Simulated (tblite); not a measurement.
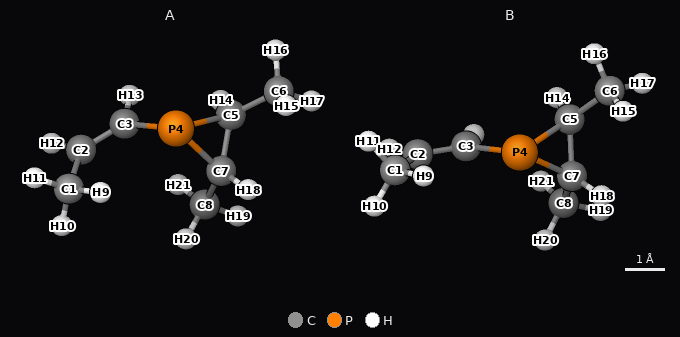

Two geometries of C₇H₁₃P, drawn at one scale. One is the start of a relaxation, the other its converged end. The picture is a ball-and-stick view, seen from a free direction.

Computed with GFN2-xTB geometry optimisation, gas phase in tblite. 

Q: Which geometry has the lower energy?

A: Structure A is the relaxed one. The largest move after the best rigid fit is that of H10, 1.16 Å. By element the largest moves are H 1.16 Å, C 0.73 Å, P 0.66 Å. Among the contacts that change: P4–C7 1.827 → 1.867 Å, C3–P4 1.856 → 1.828 Å, P4–C5 1.841 → 1.859 Å, C3–H13 1.102 → 1.084 Å. Among the angles between lasting bonds that change: C1–C2–C3 130.2° → 125.1°, C7–C5–H14 119.9° → 115.1°, C5–C7–H18 118.5° → 114.5°. Groups turn about C3–P4 by about 45°. Over 162 geometry steps the energy falls by 3.74 kcal/mol.
